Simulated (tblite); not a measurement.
C2H10GeNSi (charge −1): relaxed scan

C2H10GeNSi, charge −1, computed with GFN2-xTB relaxed scan under a harmonic restraint, gas phase (tblite 0.8.0).

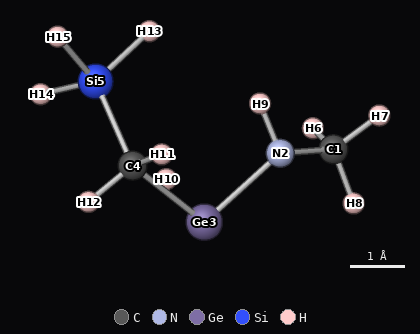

Fig. 1: The structure as given in the input (ball-and-stick view, seen at a tilt; atoms are numbered from 1 in the order of the input). Sticks mark near contacts.

## Input file
```
{"job": {"xc": "GFN2-xTB", "basis": "xTB", "coordinate": [["t", [8, 0, 2, 1], 0.3333333333333333], ["t", [0, 2, 8, 1], 0.3333333333333333], ["t", [2, 8, 0, 1], 0.3333333333333333]], "kind": "drive"}, "charge": -1, "multiplicity": 1}
C      2.495009     0.244228    -0.797922
N      1.376833     0.755572    -0.054830
Ge     0.740036    -0.374599     1.375719
C     -1.188572     0.457026     1.301368
Si    -2.223627    -0.075289    -0.155818
H      2.262440    -0.654892    -1.389872
H      2.903483     1.003368    -1.486693
H      3.284044    -0.032363    -0.092866
H      0.629292     0.979012    -0.702660
H      0.259933    -1.954878     0.241761
H     -1.052251     1.543191     1.306694
H     -1.706187     0.204504     2.233940
H     -1.582597     0.077048    -1.470135
H     -2.743482    -1.441387    -0.031781
H     -3.458770     0.765375    -0.298817
```

The first line tells a small driver script what to run in tblite; the rest is the geometry in Å.

Hardware: 1 CPU thread, shared host.

Launched with:
```bash
OMP_NUM_THREADS=1 python <driver script> task.json out
```

## The program's output
```
point  coordinate     E/eV
  0    -24.300     -439.27207
  1    -16.400     -439.24552
  2     -8.500     -439.21640
  3     -0.500     -439.18855
  4      7.600     -439.16422
  5     15.600     -439.14140
  6     23.700     -439.13096
  7     31.500     -439.11361
```

## Summary

- outcome: converged
- wall time: 1.1 s
- peak memory: 0.19 GiB

Hardware: one thread of Arm Neoverse V2. The machine was shared with other jobs.
